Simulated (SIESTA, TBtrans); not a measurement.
# 2 layers of HfN(001) between W(100) leads (relaxed at zero bias, lead layers held): electron transport, first of a series, part 4 of 4

How does the conductance change along a series of junctions, the first being 2 layers of HfN(001) between W(100) leads (relaxed at zero bias, lead layers held)? The current runs along the third cell vector; the first and last atoms are layers of the leads.

SIESTA 5.4.2 and TBtrans 5.4.2; PBE, numerical atomic orbitals (DZP), PseudoDojo norm-conserving files converted to PSML; Green functions with half-infinite leads (the session's first sound run).

So far, conductance (G₀): step 5 (T(E) at 0 V, 16 atoms, case layers 2) 0.119; step 7 (19 atoms, case layers 3) 0.0633; step 8 (20 atoms, case layers 4) 0.0680; step 9 (23 atoms, case layers 5) 0.0347; step 10 (24 atoms, case layers 6) 0.0616.

## Step 11: Transmission at zero bias, 27 atoms, case layers 7

Level of this step: PBE, numerical atomic orbitals (DZP), PseudoDojo norm-conserving files converted to PSML; Hamiltonian of the periodic cell between leads' self-energies (TBtrans).

System of this step: 7 layers of HfN(001) between W(100) leads as built, then relaxed. The cell holds 27 atoms: 13 W, 7 N and 7 Hf. Cell: a = 3.180 Å, b = 3.180 Å, c = 37.000 Å, α = 90.0°, β = 90.0°, γ = 90.0°. Regions: left electrode layer, 4 atoms (4 W); scattering region, 19 atoms (5 W, 7 N and 7 Hf); right electrode layer, 4 atoms (4 W). The structure's axis is c.

Changed here: layers 7. The self-consistent run for this step, of the same form as before, is left out; it ended after 31 cycles.

TBT.fdf reads:

```
TS.Voltage 0 eV
TBT.HS DEV.TSHS
%block TBT.k
  16 0 0 0.0
  0 16 0 0.0
  0 0 1 0.0
%endblock TBT.k
%block TBT.Contour.line
  from -1.02 eV to 1.02 eV
  delta 0.04 eV
  method mid-rule
%endblock TBT.Contour.line
TBT.T.Bulk true
TBT.DOS.Gf true
TBT.T.Eig 0
TBT.Elecs.Eta 0.0001 eV
%include DEV.fdf
```

Started as:

```
$ OMP_NUM_THREADS=1 mpirun -n 4 tbtrans TBT.fdf > s5.tbt0.out
```

Output:

```text
[set-up: chosen lines alone; mixer, timer, moment and ruler lines and repeats of a warning are left out throughout]
                           *  WELCOME TO TBtrans  *
reinit: Reading from file TBT.fdf
reinit: System Label: DEV
tbt: Number of transport k-points = 130
tbt: Electronic temperature (reference)             =  300.0000 K
tbt: No applied bias
tbt:           >> Electrodes <<
tbt: >> Left
tbt:   Chemical shift                               =    0.000000 eV
tbt:   Electronic temperature                       =  300.000000 K
[...]
tbt:   Chemical shift                               =    0.000000 eV
tbt:   Electronic temperature                       =  300.000000 K
tbt:   Electrode self-energy imaginary Eta          =  0.1000E-03 eV
ts:              >> TBtrans contour <<
 Left principal cell is perfect!
 Right principal cell is perfect!
Region (19): [A]-device
  [ 5 -- 23 ]
  [ 1 -- 4 ]
  [ 24 -- 27 ]
  [ 20 -- 23 ]
Region (4): [TRI] device region
tbt: [memory] sum of electrode and sparse: 16.088 MB
tbt: Estimated file size of DEV.TBT.nc: 11.998 MB
[...]
Currents (ensure entire Fermi function window):
Left -> Right, V [V] / I [A]:  0.00000     V /  0.00000     A
Left -> Right, V [V] / P [W]:  0.00000     V /  0.00000     W
```

Elapsed: 1.8 min, on 4 MPI ranks of Arm Neoverse V1, shared host; peak memory 0.27 GiB.

One spin. Table of transmission by energy, zero at the Fermi level:

```tsv
energy (eV)	transmission
-1.000	0.0972
-0.840	0.0541
-0.680	0.0725
-0.600	0.0969
-0.520	0.0622
-0.400	0.0583
-0.240	0.0406
-0.120	0.0628
-0.080	0.0345
0.000	0.0707
0.080	0.0717
0.240	0.0972
0.400	0.109
0.440	0.156
0.520	0.152
0.680	0.162
0.760	0.205
0.840	0.174
1.000	0.307
```

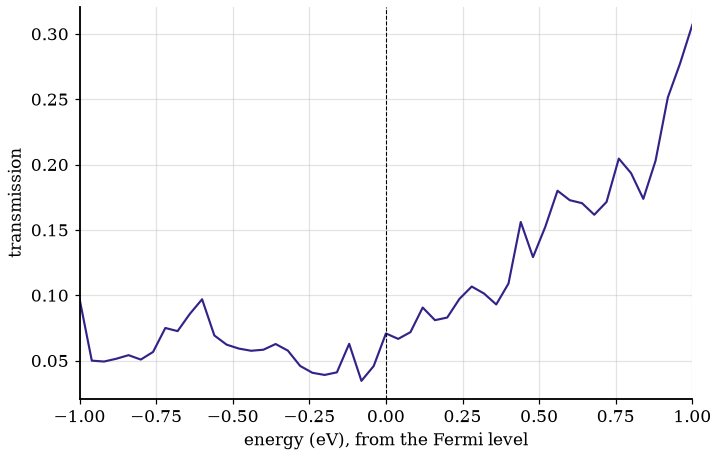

Transmission against energy.

The conductance is 0.0612 G0, 0.52 times that of the case layers 2. That is a thermal mean; T at the Fermi level itself gives 0.0707 G0, and T(E) is not smooth near it. The layers next to the electrodes carry up to 10 times the density of states of their neighbours, as a mean over the energy window, which a clean join to the bulk electrodes would not give, so these densities of states aren't the junction's own. In two junctions of this kind that were run again with their own Hamiltonian in the electrode layers, the excess vanished and the conductance moved by 4 and 5 % (one of them with a smaller broadening too); single k-points can move more. Per area that is a resistance of 0.0213 Ω µm².

## Step 12: Side by side

Results by setting:

```tsv
case	conductance (G₀)
layers 2	0.1188
layers 3	0.06334
layers 4	0.06804
layers 5	0.03473
layers 6	0.06156
layers 7	0.06125
```

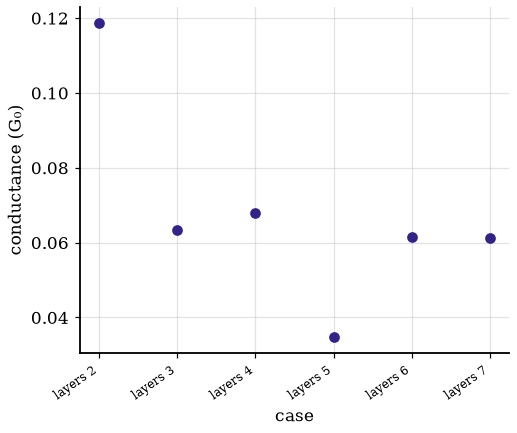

The series as plots.

The runs together. The transmission by energy, zero at the Fermi level:

```tsv
energy (eV)	layers 2	layers 3	layers 4	layers 5	layers 6	layers 7
-1.000	0.321	0.209	0.0524	0.202	0.0474	0.0972
-0.800	0.183	0.101	0.0411	0.0521	0.0198	0.0508
-0.640	0.188	0.119	0.0487	0.0458	0.0403	0.0857
-0.600	0.174	0.0908	0.0446	0.0424	0.0344	0.0969
-0.560	0.199	0.0797	0.0416	0.0333	0.0176	0.0692
-0.480	0.176	0.0634	0.0416	0.0373	0.0179	0.0592
-0.400	0.143	0.0699	0.0441	0.0347	0.0174	0.0583
-0.200	0.130	0.0540	0.0834	0.0285	0.0117	0.0390
0.000	0.121	0.0714	0.0712	0.0289	0.0642	0.0707
0.200	0.136	0.0527	0.0747	0.0457	0.0687	0.0829
0.400	0.103	0.0653	0.129	0.126	0.135	0.109
0.560	0.165	0.101	0.211	0.202	0.139	0.180
0.600	0.154	0.101	0.234	0.199	0.147	0.173
0.680	0.166	0.128	0.333	0.243	0.211	0.162
0.800	0.164	0.118	0.446	0.221	0.213	0.193
0.920	0.181	0.170	0.484	0.250	0.246	0.251
1.000	0.192	0.249	0.493	0.227	0.351	0.307
```

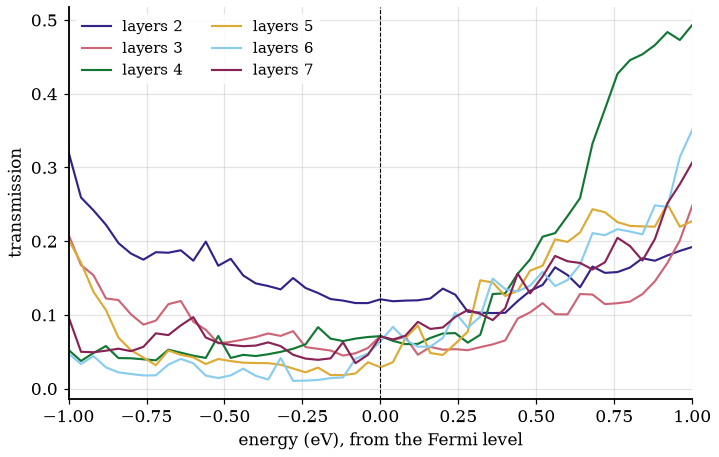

Transmission against energy.

## Step 13: Trend over the series

This step: conductance over a series of junctions (SIESTA post-processed).

The members are gathered to read the trend.

Table of conductance by layers:

```tsv
layers	conductance (G0 = 2e²/h, a cell)
2.00	0.119
3.00	0.0633
4.00	0.0680
5.00	0.0347
6.00	0.0616
7.00	0.0612
```

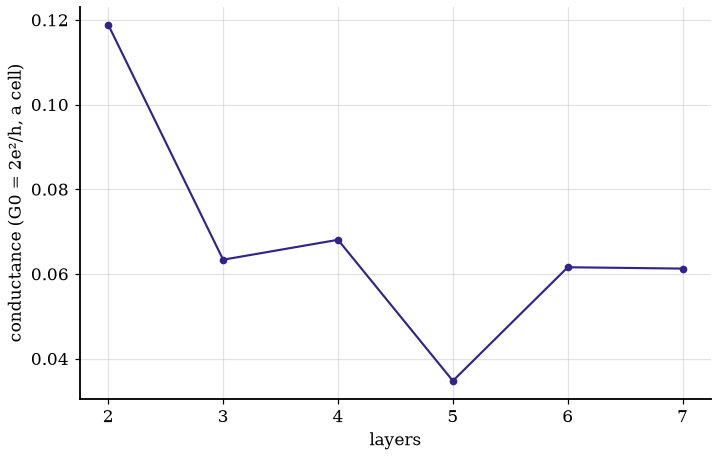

Conductance against layers.

## Step 14: Summary of results

```yaml
conductance_layers_2: 0.119 G₀
conductance_layers_7: 0.0612 G₀
largest_force_component_left_on_a_free_atom_in_the_relaxation_shown_at_its_settings: 0.0800 eV/Å
```

The conductance goes from 0.119 to 0.0612 G0 as the number of layers goes from 2 to 7, not monotonically: its largest value, 0.119 G0, lies at 2 and its least, 0.0347 G0, at 5. In the case layers 2 the junction passes 8.9 % of what the lead's channels allow. In the case layers 5 T(E) doesn't run one way near the Fermi level; it lies from 0.020 to 0.069 within 0.08 eV. The transverse mesh and the energy step were not refined, so the conductance is not shown to be converged. The join to the bulk electrodes is poor in 6 of the transmission runs shown, as the density of states beside them shows, so differences of a few per cent between cases aren't significant. The film is strained to the lead's lattice, with one termination and registry. Spin-orbit coupling is left out. Of the session's 28 records, 17 are not shown: repeated electrode runs and relaxations, cycles of the same form as earlier ones, some side tests of settings, or summaries that rest on unsound runs.

[Logs are printed without paths, hosts, clocks, repeated set-up lines and the standing remarks that a program may print on its own settings, such as how far it seeks lower states.]

[Hosts, paths, dates, database ids (printed as entryN), source tags and the programs' standing remarks are cut or masked in the printed files.]

[The hand estimate by Mott's formula is printed only where it lies within 25 % of the full integral.]
